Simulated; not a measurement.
# Li2O (111) on Mg(0001): work function and capacitance, part 5 of 6

How does Li2O (111) on Mg(0001) act as a gate dielectric or work-function layer?

Plane-wave DFT, PBE-D3(BJ), built-in PAW.

So far, work function, upper face (eV): step 2 (the bare metal) 3.77; step 3 (7 atoms, units 1) 3.20; step 10 (10 atoms, units 2) 3.13.

## Step 12: Atoms held, 10 atoms, units 2, field -0.1 V/Å

File input.yaml:

```yaml
crystal:
  lattice:
    - [3.2668333279, -2.9e-09, 0.0]
    - [-1.6334166614, 2.8291606533, 0.0]
    - [0.0, 0.0, 32.5360767532]
  atoms:
    - { symbol: Mg, position: [0.3333333333, 0.6666666667, 0.2766160182] }
    - { symbol: Mg, position: [0.0, 0.0, 0.355610785] }
    - { symbol: Mg, position: [0.3333333333, 0.6666666667, 0.4325423587] }
    - { symbol: Mg, position: [0.0, 0.0, 0.5102208199] }
    - { symbol: Li, position: [0.0, 0.0, 0.6080142196] }
    - { symbol: O, position: [0.6666666667, 0.3333333333, 0.6270983331] }
    - { symbol: Li, position: [0.3333333333, 0.6666666667, 0.6471875043] }
    - { symbol: Li, position: [0.6666666667, 0.3333333333, 0.6878828199] }
    - { symbol: O, position: [0.3333333333, 0.6666666667, 0.7083919306] }
    - { symbol: Li, position: [0.0, 0.0, 0.7269122722] }
kpoints:
  mp_grid: { grid: [12, 12, 1] }
hamiltonian:
  xc: pbe
  dispersion: d3bj
scf:
  occupations: { method: fermi_dirac, width: 0.1 }
  convergence: { dr2_threshold: 1.0e-10 }
efield:
  axis: 3
  dipole_correction: true
  ramp_position: 0.97
  ramp_width: 0.06
  amplitude: -0.1
output:
  write_potential: true
  write_density: true
  volumetric_format: npy
```

Launch:

```
$ dft run input.yaml --threads 4 --pin off --max-ram 8192MiB --backend cpu --events-out ev --progress --plain --runs-dir out
```

Numbers of over 12 decimals in the logs are rounded to 6 here.

Output:

```text
[...]
Crystal: 10 atoms, lattice volume = 300.711 Å³
Basis set: ecut = 420 eV, 6025 PW (Γ)
Bands: 42, of which v1, the nominal top of the filled ones, is band 32 counted from 1 (31 counted from 0)
Symmetry: 6 space group operations
[...]
k-points: 19 of 144 (time reversal used)
[...]
k-point 0: bands = [... 28 lower, -0.6242, -0.6242, -0.3854, -0.3854, -0.0243, 2.1583, 2.5393, 3.6399, ... 6 higher]
  k-point 1: bands = [... 28 lower, -0.7247, -0.6934, -0.5348, -0.4226, 0.0822, 2.2781, 2.6562, 3.7677, ... 6 higher]
  k-point 2: bands = [... 28 lower, -0.8824, -0.8687, -0.7722, -0.5294, 0.4022, 2.6250, 3.0042, 4.1477, ... 6 higher]
  k-point 18: bands = [... 28 lower, 0.1426, 0.1580, 0.2249, 0.8844, 0.9108, 0.9834, 2.1879, 2.5519, ... 6 higher]
[key lines of the parts left out:]
SCF converged after 20 iterations
Free energy (F): -9655.711231 eV
Fermi energy:    0.640170 eV
Dipole field:    D = -0.030067 V/Å  (p = -0.049966 e·Å, saw-weighted, corrected)
```

The job ended after 42 s (4 threads of Intel Xeon at 2.50GHz (Skylake/Cascade Lake), shared host; peak memory 0.72 GiB).

The dipole is -0.0500 e·Å.

## Step 13: Field on, atoms free, 10 atoms, units 2, field 0.1 V/Å

The same pair of relaxations in the field for this thickness.

Edit input.yaml of step 12 so:

```diff
@@ -29,3 +29,7 @@
   ramp_width: 0.06
-  amplitude: -0.1
+  amplitude: 0.1
+relax:
+  f_tol: 0.001
+  max_steps: 60
+  constraints: [{ sites: [0, 1] }]
 output:
```

Output:

```text
[...]
Crystal: 10 atoms, lattice volume = 300.711 Å³
Basis set: ecut = 420 eV, 6025 PW (Γ), exchange–correlation on 48×48×450 points (8 copies of the dense FFT grid, shifted against one another)
Bands: 42, of which v1, the nominal top of the filled ones, is band 32 counted from 1 (31 counted from 0)
Symmetry: 6 space group operations
[...]
- { symbol: Mg, position: [-1.480750980808371e-17, -3.330215459246149e-17, 0.510242] }
    - { symbol: Li, position: [-1.476117823828247e-17, -3.3348486162119167e-17, 0.607818] }
    - { symbol: O, position: [0.666667, 0.333333, 0.626743] }
    - { symbol: Li, position: [0.333333, 0.666667, 0.646947] }
    - { symbol: Li, position: [0.666667, 0.333333, 0.687644] }
    - { symbol: O, position: [0.333333, 0.666667, 0.708017] }
[...]
[key lines of the parts left out:]
SCF converged after 8 iterations
Free energy (F): -9655.717826 eV
Fermi energy:    0.530467 eV
Dipole field:    D = 0.072290 V/Å  (p = 0.120134 e·Å, saw-weighted, corrected)
```

It took 89 s on 4 threads; peak memory 0.7 GiB; 3.7 min of CPU time.

Step by step:

| step | energy less that of the first step (eV) | largest force component (eV/Å) |
| --- | --- | --- |
| 1 | 0.0000 | 0.0550 |
| 2 | -0.0002 | 0.0214 |
| 3 | -0.0003 | 0.0012 |
| 4 | -0.0003 | 0.0005 |
| 5 | -0.0003 | 0.0004 |

The run keeps the 6 symmetry operations that it works with, so distortions that break them were not tested.

The atoms that moved most (Å):

```csv
atom,dx,dy,dz,length
O9,0.000,0.000,-0.012,0.012
O6,0.000,0.000,-0.012,0.012
Li7,0.000,0.000,-0.008,0.008
Li8,0.000,0.000,-0.008,0.008
Li5,0.000,0.000,-0.006,0.006
Li10,0.000,0.000,-0.005,0.005
```

The relaxed structure:

```cif
data_structure
_symmetry_space_group_name_H-M 'P 1'
_symmetry_Int_Tables_number 1
_cell_length_a 3.2668
_cell_length_b 3.2668
_cell_length_c 32.5361
_cell_angle_alpha 90.000
_cell_angle_beta 90.000
_cell_angle_gamma 120.000
_cell_volume 300.71
loop_
_atom_site_label
_atom_site_type_symbol
_atom_site_fract_x
_atom_site_fract_y
_atom_site_fract_z
_atom_site_occupancy
Mg1 Mg 0.33333 0.66667 0.27662 1
Mg2 Mg 0.00000 0.00000 0.35561 1
Mg3 Mg 0.33333 0.66667 0.43255 1
Mg4 Mg 0.00000 0.00000 0.51024 1
Li5 Li 0.00000 0.00000 0.60782 1
O6 O 0.66667 0.33333 0.62674 1
Li7 Li 0.33333 0.66667 0.64695 1
Li8 Li 0.66667 0.33333 0.68764 1
O9 O 0.33333 0.66667 0.70802 1
Li10 Li 0.00000 0.00000 0.72675 1
```

The relaxation took 5 steps and lowered the energy by 2.6e-4 eV; the largest force on the free atoms ends at 4.0e-4 eV/Å.

The dipole is 0.120 e·Å.

## Step 14: Field on, atoms free, 10 atoms, units 2, field -0.1 V/Å

The opposite sign, again from the field-free geometry; the difference of the two cancels what relaxes without a field.

Edit input.yaml of step 13 so:

```diff
@@ -29,3 +29,3 @@
   ramp_width: 0.06
-  amplitude: 0.1
+  amplitude: -0.1
 relax:
```

Output:

```text
[...]
Crystal: 10 atoms, lattice volume = 300.711 Å³
Basis set: ecut = 420 eV, 6025 PW (Γ), exchange–correlation on 48×48×450 points (8 copies of the dense FFT grid, shifted against one another)
Bands: 42, of which v1, the nominal top of the filled ones, is band 32 counted from 1 (31 counted from 0)
Symmetry: 6 space group operations
[...]
atoms:
    - { symbol: Mg, position: [0.333333, 0.666667, 0.2766160182] }
[...]
- { symbol: Mg, position: [0.333333, 0.666667, 0.432563] }
[...]
- { symbol: O, position: [0.666667, 0.333333, 0.627559] }
    - { symbol: Li, position: [0.333333, 0.666667, 0.647523] }
    - { symbol: Li, position: [0.666667, 0.333333, 0.688219] }
    - { symbol: O, position: [0.333333, 0.666667, 0.708850] }
[...]
[key lines of the parts left out:]
SCF converged after 9 iterations
Free energy (F): -9655.711346 eV
Fermi energy:    0.605380 eV
Dipole field:    D = -0.033280 V/Å  (p = -0.055306 e·Å, saw-weighted, corrected)
```

Wall time 1.7 min (4 threads); peak memory 0.69 GiB; 3.9 min of CPU time.

Step by step:

```csv
step,energy less that of the first step (eV),largest force component (eV/Å)
1,0.0000,0.0492
2,-0.0002,0.0212
3,-0.0003,0.0011
4,-0.0003,0.0007
5,-0.0003,0.0005
```

The run keeps the 6 symmetry operations that it works with, so distortions that break them were not tested.

The atoms that moved most (Å):

| atom | dx | dy | dz | length |
| --- | --- | --- | --- | --- |
| O6 | 0.000 | 0.000 | 0.015 | 0.015 |
| O9 | 0.000 | 0.000 | 0.015 | 0.015 |
| Li8 | 0.000 | 0.000 | 0.011 | 0.011 |
| Li7 | 0.000 | 0.000 | 0.011 | 0.011 |
| Li5 | 0.000 | 0.000 | 0.009 | 0.009 |
| Li10 | 0.000 | 0.000 | 0.009 | 0.009 |

The relaxation took 5 steps and lowered the energy by 2.6e-4 eV; the largest force on the free atoms ends at 5.0e-4 eV/Å.

The dipole is -0.0553 e·Å.

## Step 15: Film on the metal, relaxed, 13 atoms, units 3

System of this step: 3 units of Li2O (111) on Mg(0001). The cell holds 13 atoms: 4 Mg, 6 Li and 3 O. Its edges and angles: a = 3.267 Å, b = 3.267 Å, c = 35.203 Å, α = 90.0°, β = 90.0°, γ = 120.0°. Regions: metal, 4 atoms (4 Mg); film, 9 atoms (6 Li and 3 O). Vacuum lies along c.

The next thickness, treated alike, to see whether the work function has settled and what the added layers screen.

File input.yaml:

```yaml
crystal:
  lattice:
    - [3.26683333, 0.0, 0.0]
    - [-1.63341666, 2.82916065, 0.0]
    - [0.0, 0.0, 35.2034349969]
  atoms:
    - { symbol: Mg, position: [0.33333333, 0.66666667, 0.2556568699] }
    - { symbol: Mg, position: [0.0, 0.0, 0.3286662167] }
    - { symbol: Mg, position: [0.33333333, 0.66666667, 0.4016755636] }
    - { symbol: Mg, position: [0.0, 0.0, 0.4746849104] }
    - { symbol: Li, position: [0.0, 0.0, 0.5549185581] }
    - { symbol: O, position: [0.66666666, 0.33333334, 0.5738610153] }
    - { symbol: Li, position: [0.33333333, 0.66666667, 0.5928034725] }
    - { symbol: Li, position: [0.66666666, 0.33333334, 0.6306883869] }
    - { symbol: O, position: [0.33333333, 0.66666667, 0.6496308441] }
    - { symbol: Li, position: [0.0, 0.0, 0.6685733013] }
    - { symbol: Li, position: [0.33333333, 0.66666667, 0.7064582157] }
    - { symbol: O, position: [0.0, 0.0, 0.7254006729] }
    - { symbol: Li, position: [0.66666666, 0.33333334, 0.7443431301] }
kpoints:
  mp_grid: { grid: [12, 12, 1] }
hamiltonian:
  xc: pbe
  dispersion: d3bj
scf:
  occupations: { method: fermi_dirac, width: 0.1 }
  convergence: { dr2_threshold: 1.0e-09 }
efield:
  axis: 3
  dipole_correction: true
  ramp_position: 0.97
  ramp_width: 0.06
relax:
  f_tol: 0.005
  max_steps: 90
  constraints: [{ sites: [0, 1] }]
output:
  write_potential: true
  write_density: true
  volumetric_format: npy
```

Output:

```text
[...]
Crystal: 13 atoms, lattice volume = 325.364 Å³
Basis set: ecut = 420 eV, 6489 PW (Γ), exchange–correlation on 48×48×480 points (8 copies of the dense FFT grid, shifted against one another)
Bands: 51, of which v1, the nominal top of the filled ones, is band 38 counted from 1 (37 counted from 0)
Symmetry: 6 space group operations
[...]
- { symbol: Li, position: [0.666667, 0.333333, 0.635231] }
    - { symbol: O, position: [0.333333, 0.666667, 0.653572] }
    - { symbol: Li, position: [-5.408778805180995e-17, 3.7335902475856516e-17, 0.671982] }
    - { symbol: Li, position: [0.333333, 0.666667, 0.709140] }
    - { symbol: O, position: [-5.4087788051545154e-17, 3.733590247559173e-17, 0.728158] }
    - { symbol: Li, position: [0.666667, 0.333333, 0.745223] }
[key lines of the parts left out:]
SCF converged after 9 iterations
Free energy (F): -10636.360313 eV
Fermi energy:    0.827851 eV
Dipole field:    D = 0.018279 V/Å  (p = 0.032867 e·Å, saw-weighted, corrected)
Work function:   Φ+ = 3.1175 eV   Φ− = 3.7611 eV
```

Wall time 2.5 min (4 threads); peak memory 0.85 GiB.

Relaxation path:

```
step  energy less that of the first step (eV)  largest force component (eV/Å)
   1                                   0.0000                          0.4295
   2                                  -0.0560                          0.1294
   3                                  -0.0627                          0.0253
   4                                  -0.0636                          0.0470
   5                                  -0.0639                          0.0034
   6                                  -0.0640                          0.0057
   7                                  -0.0640                          0.0056
   8                                  -0.0640                          0.0029
```

Forces are held to the 6 operations that the run works with; a distortion that breaks them can't arise in this run.

The atoms that moved most (Å):

```csv
atom,dx,dy,dz,length
Li5,0.000,0.000,0.240,0.240
O6,0.000,0.000,0.191,0.191
Li7,0.000,0.000,0.177,0.177
Li8,0.000,0.000,0.160,0.160
O9,0.000,0.000,0.139,0.139
Li10,0.000,0.000,0.120,0.120
Mg4,0.000,0.000,-0.109,0.109
O12,0.000,0.000,0.097,0.097
```

Running mean over 2.57 and then 2.667 Å of the planar mean; the ramp of the sawtooth is left out. The electron's electrostatic potential energy less the Fermi level by z:

```csv
z (Å),electron's electrostatic potential energy less the Fermi level (eV)
5.0,3.71
7.5,0.242
10.0,-3.89
12.5,-4.01
15.0,-3.99
17.5,-1.80
20.0,-1.55
22.5,-2.72
25.0,-2.52
27.5,1.40
30.0,3.11
```

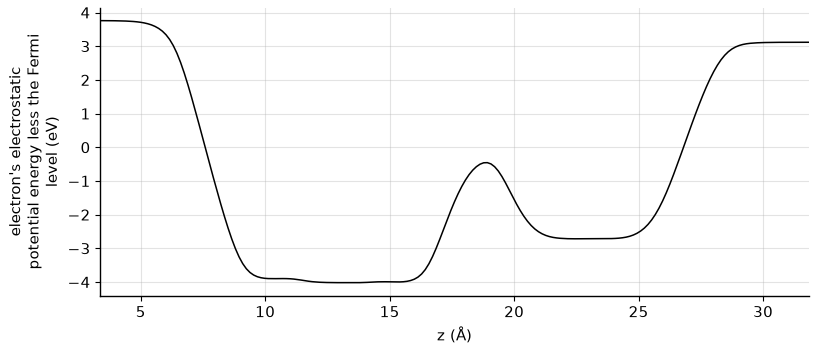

Electron's electrostatic potential energy less the Fermi level against z.

The relaxation took 8 steps and lowered the energy by 0.064 eV; the largest force on the free atoms ends at 0.0029 eV/Å.

By hand: a sheet of dipoles makes a step −p/(ε₀A) in the electron's potential. With e/ε₀ = 180.95 V·Å, p = 0.03287 e·Å and A = 9.24 Å², that is −180.95 × (0.03287) / 9.24 = -0.643 eV, and the two vacuum levels of the run differ by -0.644 eV.

The work function is now 3.12 eV, -0.65 eV from the bare metal.

## Step 16: Atoms held, 13 atoms, units 3, field 0.1 V/Å

File input.yaml:

```yaml
crystal:
  lattice:
    - [3.2668333279, -2.9e-09, 0.0]
    - [-1.6334166614, 2.8291606533, 0.0]
    - [0.0, 0.0, 35.2034349969]
  atoms:
    - { symbol: Mg, position: [0.3333333333, 0.6666666667, 0.2556568699] }
    - { symbol: Mg, position: [0.0, 0.0, 0.3286662167] }
    - { symbol: Mg, position: [0.3333333333, 0.6666666667, 0.3997753002] }
    - { symbol: Mg, position: [0.0, 0.0, 0.4715906823] }
    - { symbol: Li, position: [0.0, 0.0, 0.561749507] }
    - { symbol: O, position: [0.6666666667, 0.3333333333, 0.5792912025] }
    - { symbol: Li, position: [0.3333333333, 0.6666666667, 0.59784138] }
    - { symbol: Li, position: [0.6666666667, 0.3333333333, 0.6352305749] }
    - { symbol: O, position: [0.3333333333, 0.6666666667, 0.6535719833] }
    - { symbol: Li, position: [0.0, 0.0, 0.671981763] }
    - { symbol: Li, position: [0.3333333333, 0.6666666667, 0.7091400073] }
    - { symbol: O, position: [0.0, 0.0, 0.7281583808] }
    - { symbol: Li, position: [0.6666666667, 0.3333333333, 0.7452229907] }
kpoints:
  mp_grid: { grid: [12, 12, 1] }
hamiltonian:
  xc: pbe
  dispersion: d3bj
scf:
  occupations: { method: fermi_dirac, width: 0.1 }
  convergence: { dr2_threshold: 1.0e-10 }
efield:
  axis: 3
  dipole_correction: true
  ramp_position: 0.97
  ramp_width: 0.06
  amplitude: 0.1
output:
  write_potential: true
  write_density: true
  volumetric_format: npy
```

Output:

```text
[...]
Crystal: 13 atoms, lattice volume = 325.364 Å³
Basis set: ecut = 420 eV, 6489 PW (Γ)
Bands: 51, of which v1, the nominal top of the filled ones, is band 38 counted from 1 (37 counted from 0)
Symmetry: 6 space group operations
[...]
k-points: 19 of 144 (time reversal used)
[...]
k-point 0: bands = [... 34 lower, -0.2641, -0.2641, -0.0634, -0.0634, 0.0924, 2.2223, 3.2858, 3.7129, ... 9 higher]
  k-point 1: bands = [... 34 lower, -0.3624, -0.3110, -0.2064, -0.1027, 0.1879, 2.3389, 3.4048, 3.8355, ... 9 higher]
  k-point 2: bands = [... 34 lower, -0.6025, -0.4420, -0.3805, -0.2087, 0.4895, 2.6807, 3.7535, 4.1968, ... 9 higher]
  k-point 18: bands = [... 34 lower, 0.2252, 0.2404, 0.3075, 0.9678, 0.9916, 1.0658, 2.2692, 2.6361, ... 9 higher]
[key lines of the parts left out:]
SCF converged after 18 iterations
Free energy (F): -10636.368322 eV
Fermi energy:    0.722337 eV
Dipole field:    D = 0.069002 V/Å  (p = 0.124070 e·Å, saw-weighted, corrected)
```

Elapsed: 48 s, on 4 threads; peak memory 0.87 GiB; 2.2 min of CPU time.

The dipole is 0.124 e·Å.

## Step 17: Atoms held, 13 atoms, units 3, field -0.1 V/Å

Edit input.yaml of step 16 so:

```diff
@@ -32,3 +32,3 @@
   ramp_width: 0.06
-  amplitude: 0.1
+  amplitude: -0.1
 output:
```

Output:

```text
[...]
Crystal: 13 atoms, lattice volume = 325.364 Å³
Basis set: ecut = 420 eV, 6489 PW (Γ)
Bands: 51, of which v1, the nominal top of the filled ones, is band 38 counted from 1 (37 counted from 0)
Symmetry: 6 space group operations
[...]
k-points: 19 of 144 (time reversal used)
[...]
k-point 0: bands = [... 34 lower, -0.2999, -0.2999, -0.1529, -0.1529, 0.2800, 2.4662, 2.7270, 3.8377, ... 9 higher]
  k-point 1: bands = [... 34 lower, -0.4015, -0.3499, -0.2915, -0.1891, 0.3819, 2.5831, 2.8461, 3.9654, ... 9 higher]
  k-point 2: bands = [... 34 lower, -0.6455, -0.4868, -0.4214, -0.2890, 0.6972, 2.9243, 3.1986, 4.3457, ... 9 higher]
  k-point 18: bands = [... 34 lower, 0.4371, 0.4523, 0.5193, 1.1786, 1.2049, 1.2777, 2.4818, 2.8442, ... 9 higher]
[key lines of the parts left out:]
SCF converged after 20 iterations
Free energy (F): -10636.361742 eV
Fermi energy:    0.934058 eV
Dipole field:    D = -0.032267 V/Å  (p = -0.058018 e·Å, saw-weighted, corrected)
```

The job ended after 49 s (4 threads; peak memory 0.87 GiB; 2 min of CPU time).

The dipole is -0.0580 e·Å.

## Step 18: Relaxing in the field, 13 atoms, units 3, field 0.1 V/Å

The same pair of relaxations in the field for this thickness.

Edit input.yaml of step 17 so:

```diff
@@ -32,3 +32,7 @@
   ramp_width: 0.06
-  amplitude: -0.1
+  amplitude: 0.1
+relax:
+  f_tol: 0.001
+  max_steps: 60
+  constraints: [{ sites: [0, 1] }]
 output:
```

Output:

```text
[...]
Crystal: 13 atoms, lattice volume = 325.364 Å³
Basis set: ecut = 420 eV, 6489 PW (Γ), exchange–correlation on 48×48×480 points (8 copies of the dense FFT grid, shifted against one another)
Bands: 51, of which v1, the nominal top of the filled ones, is band 38 counted from 1 (37 counted from 0)
Symmetry: 6 space group operations
[...]
- { symbol: O, position: [0.666667, 0.333333, 0.578958] }
    - { symbol: Li, position: [0.333333, 0.666667, 0.597605] }
    - { symbol: Li, position: [0.666667, 0.333333, 0.635020] }
    - { symbol: O, position: [0.333333, 0.666667, 0.653235] }
[...]
- { symbol: Li, position: [0.333333, 0.666667, 0.708923] }
    - { symbol: O, position: [-3.4081427089808716e-17, -2.3181555343183036e-17, 0.727814] }
    - { symbol: Li, position: [0.666667, 0.333333, 0.745078] }
[key lines of the parts left out:]
SCF converged after 9 iterations
Free energy (F): -10636.368551 eV
Fermi energy:    0.773802 eV
Dipole field:    D = 0.073347 V/Å  (p = 0.131884 e·Å, saw-weighted, corrected)
```

Wall time 2.1 min (4 threads); peak memory 0.83 GiB.

The relaxation took 5 steps and lowered the energy by 3.9e-4 eV; the largest force on the free atoms ends at 6.0e-4 eV/Å.

The dipole is 0.132 e·Å.

(Continued in part 6 of 6.)

[Logs are printed without paths, hosts, clocks, repeated set-up lines and the standing remarks that a program may print on its own settings, such as how far it seeks lower states.]

[Hosts, paths, dates, database ids (printed as entryN), source tags and the programs' standing remarks are cut or masked in the printed files.]

[Maps of the electrostatic potential energy from the program leave out the sawtooth potential of an applied field or a dipole correction, so their vacuum need not be flat; planar profiles and work functions include it.]
